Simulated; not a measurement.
## CH$_{3}$FSi: single-point calculation

The run: single-point calculation of CH$_{3}$FSi. Method and program: r2SCAN/def2-SVP, RKS.

The geometry was optimised with r2SCAN/def2-SVP.

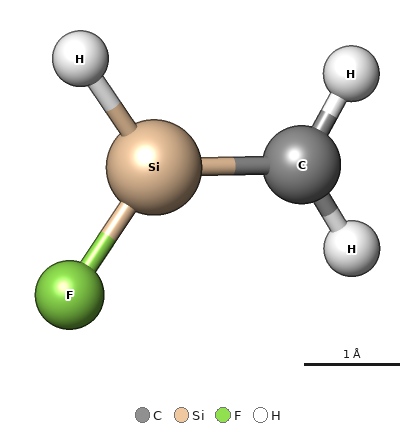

*The structure as given in the input (ball-and-stick view, seen at a tilt).*

Bond lengths as drawn: C–H 1.09 Å, C–Si 1.69 Å, F–Si 1.62 Å and H–Si 1.48 Å.

Input:
```yaml
crystal:
  periodic: [false, false, false]
  atoms:
    - symbol: C
      position_ang: [-1.178788, 0.537358, 0.181110]
    - symbol: Si
      position_ang: [0.065916, -0.107562, -0.769315]
    - symbol: F
      position_ang: [1.172793, 0.784774, -1.545436]
    - symbol: H
      position_ang: [-1.337312, 1.605696, 0.348632]
    - symbol: H
      position_ang: [-1.880896, -0.147230, 0.667877]
    - symbol: H
      position_ang: [0.341487, -1.532036, -1.040168]
basis:
  gaussian:
    orbitals: def2-SVP
total_charge: 0
hamiltonian:
  xc: r2scan
```

Run on 1 thread of Intel Xeon @ 2.50GHz (Skylake/Cascade Lake), 32 GiB of memory available, shared host.

Launch command:
```bash
dft run molecule.yaml --threads 1 --pin off --max-ram 3480MiB --events-out events.jsonl --progress --plain --runs-dir runs
```

The program's output:
```
Functional definition: r2SCAN
  name "r2SCAN"
  parameter k0 = 0.174
  parameter k1 = 0.065
  parameter a1 = 4.9479
  exchange = r2scan_x(k0 = k0, k1 = k1, a1 = a1)
  correlation = r2scan_c
676 factors; their error is unknown
mean field evaluation 1: about -11662.6710 eV, gradient 6.1e1 eV
mean field evaluation 2: about -11637.4207 eV, gradient 9.6e1 eV
mean field evaluation 4: about -11671.7485 eV, gradient 1.4e1 eV
mean field evaluation 8: about -11672.1554 eV, gradient 1.3e-1 eV
mean field evaluation 16: about -11672.1080 eV, gradient 1.3e-5 eV
mean field -11672.10796642 eV, -428.9420561270 hartree, gradient 1.3e-5 eV, S^2 0.000000; 0 other end points of the search recorded, 0 dependent functions left out
reference -11672.10797398 eV, -428.9420564049 hartree; 16, 16 occupied and 45, 45 virtual orbitals, 676 factors
Total energy: -11672.10797398 eV, -428.9420564049 hartree
```

Summary:

| quantity | value |
| --- | --- |
| outcome | converged |
| total energy | −428.942056 hartree |
| basis functions | 61 |
| SCF solution under orbital rotations | stable |
| wall time | 1.8 s |
| peak memory | 0.11 GiB |
